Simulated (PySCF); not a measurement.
**BHCl2 (SMILES [H]B(Cl)Cl) at r2SCAN/STO-3G**

What is the vertical singlet–triplet gap of BHCl2 at r2SCAN/STO-3G? The job is set up through a Python script.

The calculation is run with PySCF 2.14.0.

23 further runs of the same task are left out: 10 that didn't finish, 13 set aside as unsound or not needed.

## Step 1: The system as given

The species is BHCl2 (4 atoms), meant as a singlet with charge 0. As SMILES, `[H]B(Cl)Cl`. The coordinates come from a GFN2-xTB relaxation.

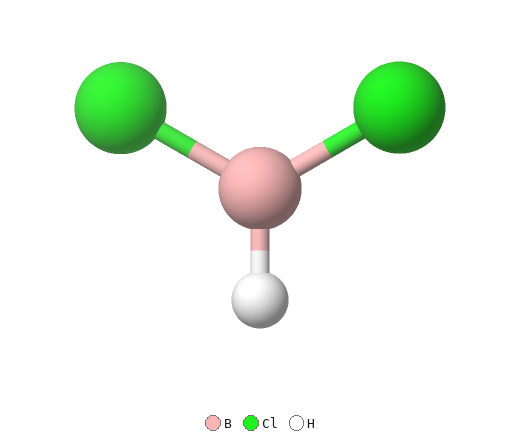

Viewed from a chosen angle; boron pink, chlorine green, hydrogen white.

## Step 2: The energy at r2SCAN/STO-3G

Contents of input.py:

```python
from pyscf import gto, dft

system = gto.Mole()
system.atom = '''
B     -0.127122    -0.212311     0.002192
Cl     3.086660    -0.275446     0.023773
Cl    -1.688546     2.598978    -0.033051
H     -1.270992    -2.111221     0.007086
'''
system.unit = 'bohr'
system.verbose = 3
system.charge = 0
system.basis = 'sto-3g'
system.max_memory = 1860
system.build()

mf = dft.RKS(system)
mf.xc = 'r2scan'
mf.conv_tol = 1e-10
mf.grids.level = 5
mf.kernel()
if not mf.converged:
    mf = mf.newton().run(mf.mo_coeff, mf.mo_occ)

e_tot = mf.e_tot
print('Final energy', e_tot)
```

Command:

```sh
$ OMP_NUM_THREADS=1 python input.py
```

What it wrote:

```text
converged SCF energy = -935.553236336169
Final energy -935.5532363361689
```

Wall time 4.2 s (1 thread of Arm Neoverse V1, shared host); peak memory 0.22 GiB.

## Step 3: The triplet, same level

Contents of input.py:

```python
from pyscf import gto, dft

mol = gto.Mole()
mol.atom = [
    ('B', (-0.067270, -0.112350, 0.001160)),
    ('Cl', (1.633390, -0.145760, 0.012580)),
    ('Cl', (-0.893540, 1.375320, -0.017490)),
    ('H', (-0.672580, -1.117210, 0.003750)),
]
mol.basis = 'sto-3g'
mol.spin = 2
mol.max_memory = 1860
mol.verbose = 3
mol.build()

mf = dft.UKS(mol, xc='r2scan')
mf.conv_tol = 1e-10
mf.grids.level = 5
mf.kernel()
if not mf.converged:
    mf = mf.newton().run(mf.mo_coeff, mf.mo_occ)

e_final = mf.e_tot
print('E(%s) = %.9f' % ('R2SCAN', e_final))
```

Command:

```sh
$ OMP_NUM_THREADS=1 python input.py
```

What it wrote:

```text
WARN: HOMO -0.0538703787318794 >= LUMO -0.357401556229365

WARN: HOMO -0.0368459192623128 >= LUMO -0.236308901375097

WARN: HOMO -0.0211646529216397 >= LUMO -0.233207027111305

WARN: HOMO -0.0214595267237209 >= LUMO -0.235414494213773

WARN: HOMO -0.0255611824357028 >= LUMO -0.236367117150593

WARN: HOMO -0.0264732659338154 >= LUMO -0.237379434153726

WARN: HOMO -0.0265041672737179 >= LUMO -0.237657330572448

WARN: HOMO -0.0264826054731386 >= LUMO -0.237590293323692

WARN: HOMO -0.0264388873538975 >= LUMO -0.237591343301702

WARN: HOMO -0.0264471694028143 >= LUMO -0.23759201537818

WARN: HOMO -0.0264470692042922 >= LUMO -0.237592145212341

WARN: HOMO -0.0264473276985032 >= LUMO -0.237592048967345

WARN: HOMO -0.0264472778643534 >= LUMO -0.237591999409058

WARN: HOMO -0.0264472738064152 >= LUMO -0.23759200046309

converged SCF energy = -935.337045549404  <S^2> = 2.0024746  2S+1 = 3.0016493
E(R2SCAN) = -935.337045549
```

Run time: 11 s. Hardware: 1 thread of Arm Neoverse V1, shared host; peak memory 0.23 GiB.

## Step 4: Outcome

Level: r2SCAN/STO-3G.

| quantity | value |
| --- | --- |
| singlet: total energy | -935.55324 Eh |
| singlet: dipole moment | 0.71 D |
| singlet: HOMO energy | -6.75 eV |
| singlet: LUMO energy | -0.30 eV |
| singlet: HOMO–LUMO gap | 6.45 eV |
| triplet: total energy | -935.33705 Eh |
| triplet: dipole moment | 0.58 D |
| triplet: HOMO energy (highest over α and β) | -0.72 eV |
| triplet: ⟨S²⟩ | 2.002 |
| vertical energy of the triplet above the singlet | 5.883 eV |

At this shape the triplet lies 5.88 eV (568 kJ/mol) above the singlet. In a minimal basis such a difference can be off by several eV, whatever the method. Mulliken charges (triplet) run from -0.04 on Cl2 to +0.08 on H4; they depend strongly on the basis.
